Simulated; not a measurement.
# States layer by layer in K/Fe(110)

The density of states of K/Fe(110), projected onto the atoms of each layer (PBE, 7 × 7 k-points in the plane). Symbols along the top name the layers, the dashed line is the Fermi level. The brightest or darkest 1 % of values share one colour.

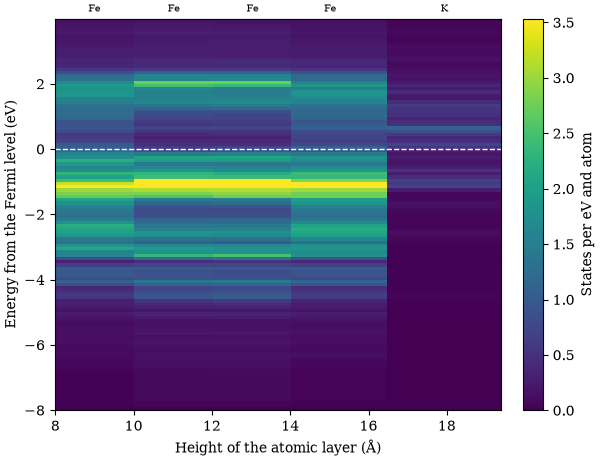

The filled K states in this window gather around −0.9 eV: 73 % of them lie within 0.75 eV of it. Within 1 eV of the Fermi level the Fe layers at 9.0 and 15.0 Å have the most states, 1.37 per eV and atom, and the K layer at 17.9 Å (one atom a cell, where full layers have four) the fewest, 0.46. There is one K atom to 23.3 Å² of surface. K sits on the upper face alone. The lower face is bare.

Unless a measurement is named, the values are calculated.

The run (relaxation of atoms and DOS, PBE, spin-polarised, KFe16, 17 atoms, k-mesh 7×7×1, cutoff 420 eV) took 13 min on 4 threads of Arm Neoverse V2, shared host.
